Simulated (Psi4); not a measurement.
Run report: GaH$_{5}$S, energy and gradient calculation

System: GaH$_{5}$S, SMILES [SH2+][GaH3-].
Method: B3LYP/def2-SVP, RKS (Psi4 1.11).

The geometry comes from this level: PBE0-D4/def2-TZVP.

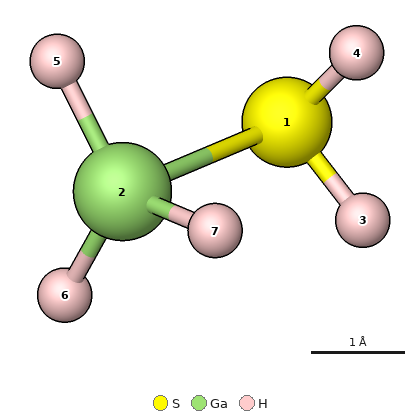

The structure (ball-and-stick view, seen at a tilt; atoms are numbered from 1 in the order of the input). Sticks mark near contacts. Bond lengths as drawn: Ga–H 1.57 to 1.58 Å, Ga–S 2.60 Å and H–S 1.34 Å.

## Input file (job.dat)
```
memory 1.6 GB

molecule {
  0 1
  S     -0.794500    -1.301600     0.079900
  Ga     0.181600     1.099400    -0.113700
  H     -0.081600    -1.698200     1.147200
  H      0.042100    -1.903600    -0.781700
  H     -0.401300     1.363700    -1.552200
  H     -0.587500     1.657800     1.141400
  H      1.702400     0.714400     0.033400
  units angstrom
  symmetry c1
}

set basis def2-SVP
set scf_type df
set guess modhuckel

gradient('b3lyp')
```

Run on 1 thread of AMD EPYC (Zen 5), 16 GiB of memory available, shared host.

Command:
```bash
psi4 -n 1 job.dat job.out
```

## Log
```
Psi4 1.11 release

gradient() will perform analytic gradient computation.

   => Loading Basis Set <=

    Name: DEF2-SVP
    Role: ORBITAL
    Keyword: BASIS

         ---------------------------------------------------------
                                   SCF
                              RKS Reference
                        1 Threads,   1525 MiB Core
         ---------------------------------------------------------

  ==> Geometry <==

    Molecular point group: c1
    Full point group: C1

    Geometry (in Angstrom), charge = 0, multiplicity = 1:

       Center              X                  Y                   Z               Mass
    ------------   -----------------  -----------------  -----------------  -----------------
         S           -0.679284560024    -1.625350450909     0.129875682157    31.972071174400
         GA           0.296815439976     0.775649549091    -0.063724317843    68.925573500000
         H            0.033615439976    -2.021950450909     1.197175682157     1.007825032230
         H            0.157315439976    -2.227350450909    -0.731724317843     1.007825032230
         H           -0.286084560024     1.039949549091    -1.502224317843     1.007825032230
         H           -0.472284560024     1.334049549091     1.191375682157     1.007825032230
         H            1.817615439976     0.390649549091     0.083375682157     1.007825032230

  Running in c1 symmetry.

  Rotational constants: A =      1.54878  B =      0.10312  C =      0.10290 [cm^-1]
  Rotational constants: A =  46431.29421  B =   3091.56772  C =   3084.81899 [MHz]
  Nuclear repulsion =  165.267785444049139

  Charge       = 0
  Multiplicity = 1
  Electrons    = 52
  Nalpha       = 26
  Nbeta        = 26

  ==> Algorithm <==

  SCF Algorithm Type is DF.
  DIIS enabled.
  MOM disabled.
  Fractional occupation disabled.
  Guess Type is MODHUCKEL.
  Energy threshold   = 1.00e-08
  Density threshold  = 1.00e-08
  Integral threshold = 1.00e-12

  ==> Primary Basis <==

  Basis Set: DEF2-SVP
    Blend: DEF2-SVP
    Number of shells: 35
    Number of basis functions: 75
    Number of Cartesian functions: 79
    Spherical Harmonics?: true
    Max angular momentum: 2

  ==> DFT Potential <==

   => LibXC <=

    Version 7.1.2

   => Composite Functional: B3LYP <=

    B3LYP Hyb-GGA Exchange-Correlation Functional

    Deriv               =              1
    GGA                 =           TRUE
    Meta                =          FALSE

    Exchange Hybrid     =           TRUE
    MP2 Hybrid          =          FALSE

   => Exchange Functionals <=

    0.0800   Slater exchange
    0.7200         Becke 88

   => Exact (HF) Exchange <=

    0.2000               HF

   => Correlation Functionals <=

    0.1900   Vosko, Wilk & Nusair (VWN5_RPA)
    0.8100   Lee, Yang & Parr

   => LibXC Density Thresholds  <==

    XC_HYB_GGA_XC_B3LYP:  1.00E-15

   => Molecular Quadrature <=

    Radial Scheme          =       TREUTLER
    Pruning Scheme         =           NONE
    Nuclear Scheme         =       TREUTLER

    Blocking Scheme        =         OCTREE
    BS radius alpha        =              1
    Pruning alpha          =              1
    Radial Points          =             75
    Spherical Points       =            302
    Total Points           =         152248
    Total Blocks           =           1204
    Max Points             =            256
    Max Functions          =             74
    Weights Tolerance      =       1.00E-15

   => Loading Basis Set <=

    Name: (DEF2-SVP AUX)
    Role: JKFIT
    Keyword: DF_BASIS_SCF

  ==> Integral Setup <==

  DFHelper Memory: AOs need 0.023 GiB; user supplied 0.861 GiB.
  SCF_SUBTYPE=INCORE selected. In-core MEM_DF algorithm will be used.
  Using in-core AOs.

  ==> MemDFJK: Density-Fitted J/K Matrices <==

    J tasked:                   Yes
    K tasked:                   Yes
    wK tasked:                   No
    Memory [MiB]:               881
    Algorithm:                 Core
    Schwarz Cutoff:           1E-12
    Mask sparsity (%):       1.1733
    Fitting Condition:        1E-10

   => Auxiliary Basis Set <=

  Basis Set: (DEF2-SVP AUX)
    Blend: DEF2-UNIVERSAL-JKFIT
    Number of shells: 128
    Number of basis functions: 484
    Number of Cartesian functions: 626
    Spherical Harmonics?: true
    Max angular momentum: 5

  Cached 100.0% of DFT collocation blocks in 0.257 [GiB].

  Minimum eigenvalue in the overlap matrix is 1.8182190213E-02.
  Reciprocal condition number of the overlap matrix is 4.2547003374E-03.
    Using symmetric orthogonalization.

  ==> Pre-Iterations <==

   -------------------------------------------------------
    Irrep   Nso     Nmo     Nalpha   Nbeta   Ndocc  Nsocc
   -------------------------------------------------------
     A         75      75      26      26      26       0
   -------------------------------------------------------
    Total      75      75      26      26      26       0
   -------------------------------------------------------

  ==> Iterations <==

                           Total Energy        Delta E     RMS |[F,P]|

   @DF-RKS iter   1: -2324.34544653774537   -2.32435e+03   3.07193e-02 DIIS/ADIIS
   @DF-RKS iter   2: -2304.19896226419132    2.01465e+01   1.06552e-01 ADIIS
   @DF-RKS iter   3: -2325.25402290447755   -2.10551e+01   1.92036e-02 DIIS/ADIIS
   @DF-RKS iter   4: -2325.71044529984147   -4.56422e-01   3.44602e-03 DIIS/ADIIS
   @DF-RKS iter   5: -2325.72339398232134   -1.29487e-02   8.61802e-04 DIIS/ADIIS
   @DF-RKS iter   6: -2325.72556474685598   -2.17076e-03   1.29989e-04 DIIS/ADIIS
   @DF-RKS iter   7: -2325.72561406180648   -4.93150e-05   3.51384e-05 DIIS
   @DF-RKS iter   8: -2325.72561809221270   -4.03041e-06   5.54259e-06 DIIS
   @DF-RKS iter   9: -2325.72561821768250   -1.25470e-07   8.47463e-07 DIIS
   @DF-RKS iter  10: -2325.72561822024772   -2.56523e-09   1.69416e-07 DIIS
   @DF-RKS iter  11: -2325.72561822034368   -9.59517e-11   2.35185e-08 DIIS
   @DF-RKS iter  12: -2325.72561822034368    0.00000e+00   4.75472e-09 DIIS
  Energy and wave function converged.

  ==> Post-Iterations <==

   Electrons on quadrature grid:
      Ntotal   =   52.0000100503 ; deviation = 1.005e-05

    Orbital Energies [Eh]
    ---------------------

    Doubly Occupied:

       1A   -372.493690     2A    -88.909698     3A    -45.878926
       4A    -40.645183     5A    -40.641814     6A    -40.641804
       7A     -8.003951     8A     -5.972307     9A     -5.969321
      10A     -5.964000    11A     -5.466625    12A     -3.757278
      13A     -3.747767    14A     -3.747756    15A     -0.813547
      16A     -0.804036    17A     -0.804028    18A     -0.799746
      19A     -0.799708    20A     -0.793968    21A     -0.493375
      22A     -0.453624    23A     -0.407373    24A     -0.316081
      25A     -0.280971    26A     -0.279490

    Virtual:

      27A     -0.012362    28A     -0.008129    29A      0.013405
      30A      0.080942    31A      0.085575    32A      0.089992
      33A      0.159611    34A      0.262605    35A      0.264066
      36A      0.282271    37A      0.285679    38A      0.313632
      39A      0.368533    40A      0.383749    41A      0.456876
      42A      0.490039    43A      0.493620    44A      0.512029
      45A      0.558981    46A      0.624611    47A      0.654294
      48A      0.715951    49A      0.737864    50A      0.760086
      51A      0.831088    52A      0.854765    53A      0.889178
      54A      0.993517    55A      1.005352    56A      1.414585
      57A      1.439903    58A      1.463400    59A      1.579418
      60A      1.609396    61A      1.619370    62A      1.630148
      63A      1.665290    64A      1.711767    65A      1.713573
      66A      1.774146    67A      1.889355    68A      1.891858
      69A      2.093185    70A      2.094617    71A      2.126118
      72A      2.213560    73A      2.366957    74A      2.492051
      75A      2.494524

    Final Occupation by Irrep:
              A
    DOCC [    26 ]
    NA   [    26 ]
    NB   [    26 ]

  @DF-RKS Final Energy: -2325.72561822034368

   => Energetics <=

    Nuclear Repulsion Energy =            165.2677854440491387
    One-Electron Energy =               -3565.9778081374643079
    Two-Electron Energy =                1157.5652260200831734
    DFT Exchange-Correlation Energy =     -82.5808215470114817
    Empirical Dispersion Energy =           0.0000000000000000
    VV10 Nonlocal Energy =                  0.0000000000000000
    Total Energy =                      -2325.7256182203436765

Computation Completed

Properties will be evaluated at   0.000000,   0.000000,   0.000000 [a0]

Properties computed using the SCF density matrix

 Multipole Moments:

 ------------------------------------------------------------------------------------
     Multipole            Electronic (a.u.)      Nuclear  (a.u.)        Total (a.u.)
 ------------------------------------------------------------------------------------

 L = 1.  Multiply by 2.5417464519 to convert [e a0] to [Debye]
 Dipole X            :          0.7787264           -0.7881993           -0.0094729
 Dipole Y            :          5.1132945           -6.5103398           -1.3970453
 Dipole Z            :         -0.4948580            0.6435188            0.1486607
 Magnitude           :                                                    1.4049645

 ------------------------------------------------------------------------------------

	total time  =          3 seconds =       0.05 minutes

         ------------------------------------------------------------
                                   SCF GRAD
         ------------------------------------------------------------

  ==> Geometry <==

    Molecular point group: c1
    Full point group: C1

    Geometry (in Angstrom), charge = 0, multiplicity = 1:

       Center              X                  Y                   Z               Mass
    ------------   -----------------  -----------------  -----------------  -----------------
         S           -0.679284560024    -1.625350450909     0.129875682157    31.972071174400
         GA           0.296815439976     0.775649549091    -0.063724317843    68.925573500000
         H            0.033615439976    -2.021950450909     1.197175682157     1.007825032230
         H            0.157315439976    -2.227350450909    -0.731724317843     1.007825032230
         H           -0.286084560024     1.039949549091    -1.502224317843     1.007825032230
         H           -0.472284560024     1.334049549091     1.191375682157     1.007825032230
         H            1.817615439976     0.390649549091     0.083375682157     1.007825032230

  Nuclear repulsion =  165.267785444049139

  ==> Basis Set <==

  Basis Set: DEF2-SVP
    Blend: DEF2-SVP
    Number of shells: 35
    Number of basis functions: 75
    Number of Cartesian functions: 79
    Spherical Harmonics?: true
    Max angular momentum: 2

  ==> DFJKGrad: Density-Fitted SCF Gradients <==

    Gradient:                    1
    J tasked:                  Yes
    K tasked:                  Yes
    wK tasked:                  No
    Integrals threads:           1
    Memory [MiB]:             1144
    Schwarz Cutoff:          1E-12
    Fitting Condition:       1E-10

   => Auxiliary Basis Set <=

  Basis Set: (DEF2-SVP AUX)
    Blend: DEF2-UNIVERSAL-JKFIT
    Number of shells: 128
    Number of basis functions: 484
    Number of Cartesian functions: 626
    Spherical Harmonics?: true
    Max angular momentum: 5

  ==> DFT Potential <==

   => LibXC <=

    Version 7.1.2

   => Composite Functional: B3LYP <=

    B3LYP Hyb-GGA Exchange-Correlation Functional

    Deriv               =              1
    GGA                 =           TRUE
    Meta                =          FALSE

    Exchange Hybrid     =           TRUE
    MP2 Hybrid          =          FALSE

   => Exchange Functionals <=

    0.0800   Slater exchange
    0.7200         Becke 88

   => Exact (HF) Exchange <=

    0.2000               HF

   => Correlation Functionals <=

    0.1900   Vosko, Wilk & Nusair (VWN5_RPA)
    0.8100   Lee, Yang & Parr

   => LibXC Density Thresholds  <==

    XC_HYB_GGA_XC_B3LYP:  1.00E-15

   => Molecular Quadrature <=

    Radial Scheme          =       TREUTLER
    Pruning Scheme         =           NONE
    Nuclear Scheme         =       TREUTLER

    Blocking Scheme        =         OCTREE
    BS radius alpha        =              1
    Pruning alpha          =              1
    Radial Points          =             75
    Spherical Points       =            302
    Total Points           =         152248
    Total Blocks           =           1204
    Max Points             =            256
    Max Functions          =             74
    Weights Tolerance      =       1.00E-15

  -Total Gradient:
     Atom            X                  Y                   Z
    ------   -----------------  -----------------  -----------------
       1        0.007172940070     0.000712827906     0.000384901877
       2       -0.000727158534    -0.003491108388     0.000345014856
       3       -0.002479818131     0.001775181570    -0.004493071701
       4       -0.003011012842     0.002638400990     0.003662908942
       5        0.000176938422    -0.000692710540     0.001152483676
       6        0.000326493104    -0.000919673112    -0.000957266181
       7       -0.001453946128    -0.000014361988    -0.000095712274

	total time  =          0 seconds =       0.00 minutes

    Psi4 run time: 0:00:03.27
```

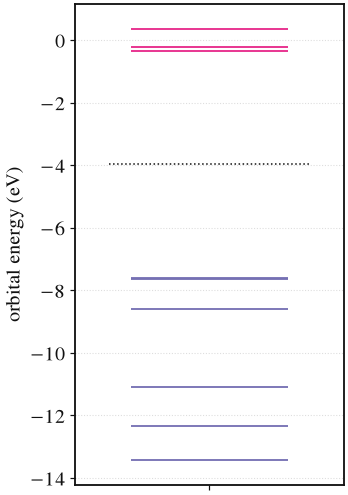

Orbital energies near the frontier; the dotted line parts filled from empty levels, and levels within 0.02 eV of each other stand side by side. Highest filled −7.61 eV, lowest empty −0.34 eV, 7.27 eV apart.

## Summary

| quantity | value |
| --- | --- |
| outcome | converged |
| total energy | −2325.725618 hartree |
| basis functions | 75 |
| largest force | 0.371 eV/Å |
| HOMO | −7.61 eV |
| LUMO | −0.34 eV |
| dipole moment | 3.57 D |
| wall time | 3.9 s |
| peak memory | 0.51 GiB |
